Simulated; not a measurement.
# Calculations on CH₅Si₂

## 1. Relaxation

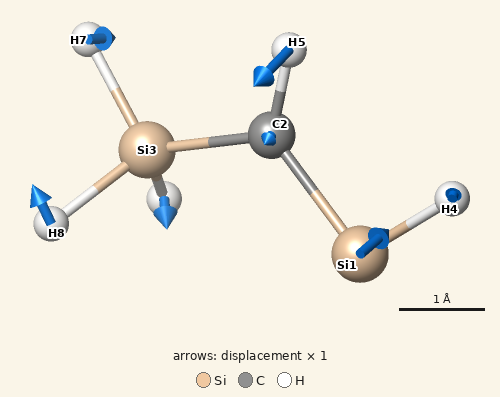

A relaxation of CH₅Si₂ (charge −1). The starting structure is drawn; blue arrows show the displacements, at their true length. The two geometries are superimposed by the best rigid fit.

The picture is a ball-and-stick view, seen from a free direction.

The run was meant to prepare an end point of a later path (torsion) calculation, from a guessed geometry; whether the relaxed structure still is that end point isn't judged here.

Computed with RKS B3LYP-D4/def2-SVP. Settings: no spin polarisation; force threshold 0.015 eV/Å; at most 40 steps.

**What did the optimiser do to the structure, and how much energy did it gain?**

Over 11 accepted moves (13 points after the start) the energy falls by 0.113 eV. The largest force component goes from 0.67 to 0.012 eV/Å. The line search rejected the trial steps at points 8, 11 of the run, counted from 0. The forces were under the threshold at step 10 (counted from 0), but the run went on from there. An H atom moves most after the best rigid fit: 0.85 Å. Largest moves by element: H 0.85 Å, Si 0.67 Å, C 0.19 Å. Among the contacts that change: H–Si 1.501 → 1.523 Å, C–Si 1.801 → 1.789 Å, C–Si 1.813 → 1.820 Å, C–H 1.096 → 1.103 Å. Bond angles that change, for instance: C–Si–H 117.2° → 112.6°, H–Si–H 100.3° → 104.4°, C–Si–H 102.4° → 98.5°. Among other motions, groups turn about C–Si by about 55°. Cost: 18 s on 1 thread of Intel(R) Xeon(R) 6975P-C (Granite Rapids) (shared host), peak memory 0.15 GiB.

Limits of the set-up: the basis has no diffuse functions, which an anion needs.

## 2. Relaxation

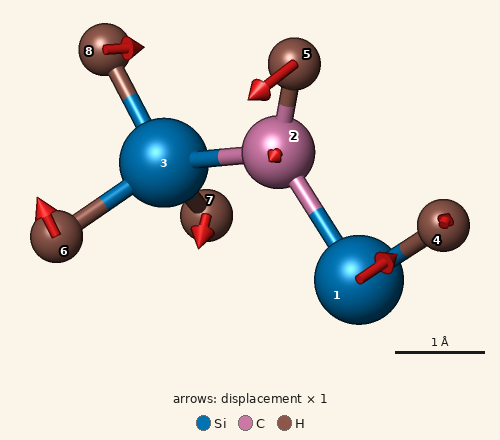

This is a relaxation of CH5Si2 (charge −1). The starting structure is drawn; red arrows show the displacements, at their true length. The two geometries are superimposed by the best rigid fit.

The picture is a ball-and-stick view, seen from a free direction.

The run was meant to prepare an end point of a later path (torsion) calculation, from a guessed geometry; whether the relaxed structure still is that end point isn't judged here.

Level of theory: RKS B3LYP-D4/def2-SVP.

The input:
```yaml
crystal:
  periodic: [false, false, false]
  atoms:
    - { symbol: Si, position_ang: [-1.85872, 0.6392, -0.7631] }
    - { symbol: C, position_ang: [-0.10994, 0.22115, -0.65231] }
    - { symbol: Si, position_ang: [0.63872, -0.39135, 0.88098] }
    - { symbol: H, position_ang: [-2.00531, 1.07769, -2.26349] }
    - { symbol: H, position_ang: [0.55497, 0.29912, -1.5204] }
    - { symbol: H, position_ang: [0.12612, -1.70429, 1.42262] }
    - { symbol: H, position_ang: [0.4703, 0.54412, 2.04283] }
    - { symbol: H, position_ang: [2.12889, -0.6582, 0.89066] }
total_charge: -1
basis:
  gaussian: { orbitals: def2-SVP }
hamiltonian:
  xc: b3lyp
  dispersion: d4
relax:
  f_tol: 0.015
  max_steps: 40
output:
  orbitals: {}
```

Launched with:
```bash
dft run input.yaml --threads 1 --pin off --max-ram 2048MiB --backend cpu --events-out ev --progress --plain --runs-dir out
```

What did the optimiser do to the structure, and how much energy did it gain?

The energy falls by 3.10 kcal/mol in 10 accepted moves (12 points after the start). Largest force component: 0.44 eV/Å at the start, 0.0023 eV/Å at the end. The line search rejected the trial steps at points 8, 11 of the run, counted from 0. The largest move after the best rigid fit is that of H5, 0.84 Å. Largest moves by element: H 0.84 Å, Si 0.68 Å, C 0.19 Å. Some distances before and after: Si3–H6 1.510 → 1.522 Å, Si1–C2 1.801 → 1.789 Å, C2–Si3 1.813 → 1.820 Å, C2–H5 1.096 → 1.103 Å. Bond angles that change, for instance: C2–Si1–H4 102.4° → 98.5°, H7–Si3–H8 102.4° → 104.5°. Among other motions, groups turn about C2–Si3 by about 55°. Cost: 17 s on 1 thread of Intel(R) Xeon(R) 6975P-C (Granite Rapids), with other jobs on the host, peak memory 0.14 GiB.

Limits of the set-up: the basis has no diffuse functions, which an anion needs.

## 3. Path

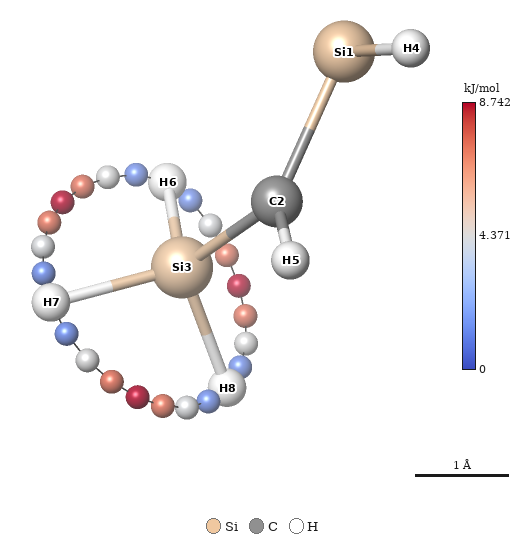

A nudged-elastic-band calculation for CH5Si2 (charge −1). Images are numbered from 0 (start) to 8 (end). The start is drawn whole; smaller spheres mark the moving atoms (H) in the later images, joined by lines and coloured by the energy of the image relative to the start. A ball-and-stick model, seen from a free direction.

Computed with RKS B3LYP-D4/def2-SVP. Run with 7 movable images; climbing image; force threshold 0.03 eV/Å; iteration limit 60; starting path through a guess of the saddle point.

### What moves, how far, and at what cost in energy?

The motion is a rotation about the C2–Si3 bond by about 120°. No bond forms or breaks between the ends. Among the angles between lasting bonds that change up to the highest image: C2–Si3–H6 112.6° → 117.2°, C2–Si3–H8 116.5° → 112.7°. The two ends have the same energy, and the highest point, image 4, lies 8.7 kJ/mol above the start. The band is converged. At the top, the vibrational analysis gives one imaginary mode (167i cm⁻¹), as a transition state must have.

Limits of the set-up: the basis has no diffuse functions, which an anion needs.
